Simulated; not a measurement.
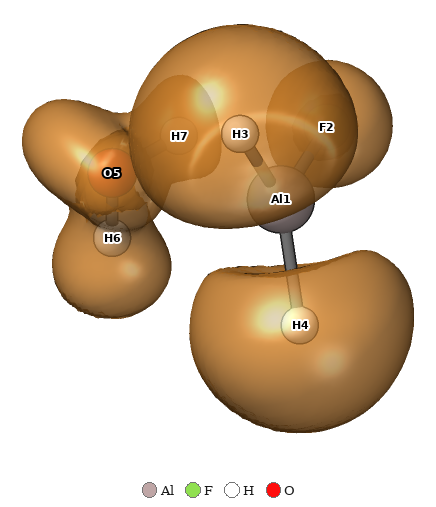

AlFH$_{2}$···H$_{2}$O. Isosurface of the electron localisation function at 0.75 (orange), seen at an oblique angle. Only the valence region is drawn (cores and ρ < 0.01 e/Å³ removed).

Not at a stationary point (largest force 0.9 eV/Å).

Computed with RKS PBE/def2-SVP.

Input file:

```
crystal:
  periodic: [false, false, false]
  atoms:
    - { symbol: Al, position_ang: [0.0, 0.0, 0.0] }
    - { symbol: F, position_ang: [0.0, 0.0, 2.04] }
    - { symbol: H, position_ang: [1.351, 0.0, -0.78] }
    - { symbol: H, position_ang: [-1.351, 0.0, -0.78] }
    - { symbol: O, position_ang: [0.0869, -1.972, 0.6559] }
    - { symbol: H, position_ang: [-0.4595, -2.5566, 0.0397] }
    - { symbol: H, position_ang: [0.0526, -1.1932, 1.752] }
basis:
  gaussian: { orbitals: def2-SVP }
hamiltonian:
  xc: pbe
relax:
  f_tol: 0.15
  max_steps: 25
  restrain:
    - { distance: [0, 4], at: 2.98, k: 30.0 }
    - { distance: [6, 1], at: 2.12, k: 30.0 }
    - { distance: [0, 1], at: 1.69, k: 30.0 }
    - { distance: [6, 4], at: 1.01, k: 30.0 }
output:
  orbitals: {}
```

Launched as:

```sh
dft run input.yaml --threads 1 --pin off --max-ram 2048MiB --backend cpu --events-out ev --progress --plain --runs-dir out
```

The fields are those of the run's last geometry, not of the input's.

Identify the bonds, lone pairs and shells in this picture.

The ELF exceeds this value in two regions around hydrogen nuclei, one region wrapped around F (its valence shell) and one joined region spread over several atoms (H, O), in which their bonds and any lone pairs are merged.

Values along some short contacts:
Al1···O5 (2.96 Å): the ELF is about 0.10 at the midpoint. Al–F (1.70 Å): the ELF peaks at about 0.85 in the valence shell of F, 0.6 Å from its nucleus, and is about 0.30 at the midpoint.

Timing: the PBE/def2-SVP relaxation behind this (7 atoms in its input) took 17 s of wall time on one thread of Arm Neoverse V2, with a peak memory of 0.12 GiB. The host was shared, and the program was a development build.
